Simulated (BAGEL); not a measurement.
**CO2 (carbon dioxide): HF/6-31G(d) (density fitting with cc-pvqz-jkfit, spherical functions)**

Aim: the vertical singlet–triplet gap of CO2 (carbon dioxide) at HF/6-31G* (density fitting with cc-pvqz-jkfit, spherical functions), from 2 runs. 

The calculation is run with BAGEL 1.2.2.

4 further runs of the same task are left out: 1 that didn't finish, 3 set aside as unsound or not needed.

### Step 1. The structure to begin with

The species is CO2 (3 atoms), meant as a singlet with charge 0. As SMILES, `O=C=O`. Geometry: relaxed at PBE0-D4/def2-TZVP.

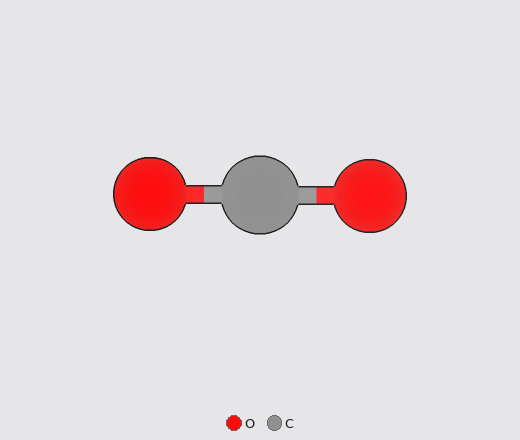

The structure, seen from a chosen angle (oxygen red, carbon grey).

### Step 2. A single-point energy at HF/6-31G(d) (density fitting with cc-pvqz-jkfit, spherical functions)

File input.json:

```json
{ "bagel" : [

{
  "title" : "molecule",
  "basis" : "6-31gs.json",
  "df_basis" : "cc-pvqz-jkfit",
  "angstrom" : "true",
  "geometry" : [
    { "atom" : "O", "xyz" : [       0.371620,      -1.091900,       0.088230 ] },
    { "atom" : "C", "xyz" : [       0.000120,       0.000050,       0.000070 ] },
    { "atom" : "O", "xyz" : [      -0.371750,       1.091850,      -0.088290 ] }
  ]
},

{ "title" : "hf" },

{ "title" : "print", "file" : "orbitals.molden", "orbitals" : "true" }

]}
```

The basis set 6-31G* is read from a file made from the Basis Set Exchange's data (not shown).

On the command line:

```
$ BAGEL_NUM_THREADS=1 BAGEL input.json > input.out
```

The program printed:

```text
* using 1 threads per process

  ===============================================================
  ===============================================================

  *** Geometry ***

  { "atom" : "O", "xyz" : [      0.702260,     -2.063392,      0.166731 ] },
  { "atom" : "C", "xyz" : [      0.000227,      0.000094,      0.000132 ] },
  { "atom" : "O", "xyz" : [     -0.702506,      2.063297,     -0.166844 ] },

  Number of auxiliary basis functions:      318

  Since a DF basis is specified, we compute 2- and 3-index integrals:
    o Being stored without compression. Storage requirement is 0.004 GB

  Number of basis functions:       42
  Number of electrons      :       22

    * METHOD: MOLECULE                             0.06

  *** RHF ***

  === Nuclear Repulsion ===
    58.5547118493

      * DIIS with orbital gradients will be used.

  === RHF iteration (6-31gs.json) ===
      0       -187.46286876          0.03999529           0.01
      1       -187.55086444          0.02974088           0.01
      2       -187.63202559          0.00185429           0.01
      3       -187.63261890          0.00027466           0.01
      4       -187.63263591          0.00010808           0.01
      5       -187.63263868          0.00001580           0.01
      6       -187.63263874          0.00000292           0.01
      7       -187.63263874          0.00000092           0.01
      8       -187.63263874          0.00000019           0.01
      9       -187.63263874          0.00000005           0.01
     10       -187.63263874          0.00000003           0.01
     11       -187.63263874          0.00000000           0.01
    * SCF iteration converged.

    * Permanent dipole moment:
           (   -0.000269,    -0.000125,    -0.000147) a.u.

    * METHOD: HF                                   0.13

    * METHOD: PRINT                                0.00

  ===============================================================
```

Run time: 0.32 s. Hardware: 1 thread of Arm Neoverse V1, shared host.

### Step 3. The triplet

File calc.json:

```json
{ "bagel": [

{
  "title": "molecule",
  "basis": "6-31gs.json",
  "df_basis": "cc-pvqz-jkfit",
  "angstrom": true,
  "geometry": [
    { "atom": "O", "xyz": [    0.371620,   -1.091900,    0.088230 ] },
    { "atom": "C", "xyz": [    0.000120,    0.000050,    0.000070 ] },
    { "atom": "O", "xyz": [   -0.371750,    1.091850,   -0.088290 ] }
  ]
},
{
  "title": "uhf",
  "nopen": 2
},
{
  "title": "print",
  "file": "orbitals.molden",
  "orbitals": true
}

]}
```

The basis set 6-31G* is read from a file made from the Basis Set Exchange's data (not shown).

On the command line:

```
$ BAGEL_NUM_THREADS=1 BAGEL calc.json > calc.out
```

The program printed:

```text
* using 1 threads per process

  ===============================================================
  ===============================================================

  *** Geometry ***

  { "atom" : "O", "xyz" : [      0.702260,     -2.063392,      0.166731 ] },
  { "atom" : "C", "xyz" : [      0.000227,      0.000094,      0.000132 ] },
  { "atom" : "O", "xyz" : [     -0.702506,      2.063297,     -0.166844 ] },

  Number of auxiliary basis functions:      318

  Since a DF basis is specified, we compute 2- and 3-index integrals:
    o Being stored without compression. Storage requirement is 0.004 GB

  Number of basis functions:       42
  Number of electrons      :       22

    * METHOD: MOLECULE                             0.06

  *** Open-shell HF ***

  === Nuclear Repulsion ===
    58.5547118493

      * DIIS with orbital gradients will be used.

  === UHF iteration (6-31gs.json) ===
      0       -187.24713523          0.04673574           0.02
      1       -187.32558879          0.02935436           0.02
      2       -187.34564809          0.01469083           0.02
      3       -187.35326686          0.00275600           0.02
      4       -187.35439151          0.00053128           0.02
      5       -187.35448419          0.00009043           0.02
      6       -187.35449050          0.00004134           0.02
      7       -187.35449443          0.00001628           0.02
      8       -187.35449548          0.00000502           0.02
      9       -187.35449561          0.00000285           0.02
     10       -187.35449564          0.00000194           0.02
     11       -187.35449565          0.00000138           0.02
     12       -187.35449565          0.00000104           0.02
     13       -187.35449565          0.00000052           0.02
     14       -187.35449565          0.00000018           0.02
     15       -187.35449565          0.00000007           0.02
     16       -187.35449565          0.00000004           0.02
     17       -187.35449565          0.00000002           0.02
     18       -187.35449565          0.00000001           0.02
     19       -187.35449565          0.00000001           0.02
    * SCF iteration converged.

    * S^2 (UHF) is 2.0160

    * Permanent dipole moment:
           (    0.001145,     0.000497,     0.000622) a.u.

    * METHOD: UHF                                  0.38

    * METHOD: PRINT                                0.00

  ===============================================================
```

It took 0.56 s on 1 thread of Arm Neoverse V1, shared host.

### Step 4. Outcome

At HF/6-31G* (density fitting with cc-pvqz-jkfit, spherical functions):

```
                                        quantity          value
                           singlet: total energy  -187.63264 Eh
                          singlet: dipole moment         0.00 D
                            singlet: HOMO energy      -14.67 eV
                            singlet: LUMO energy        5.97 eV
                          singlet: HOMO–LUMO gap       20.64 eV
                           triplet: total energy  -187.35450 Eh
                          triplet: dipole moment         0.00 D
                                   triplet: ⟨S²⟩          2.016
vertical energy of the triplet above the singlet       7.569 eV
```

At this shape the triplet lies 7.57 eV (175 kcal/mol) above the singlet.
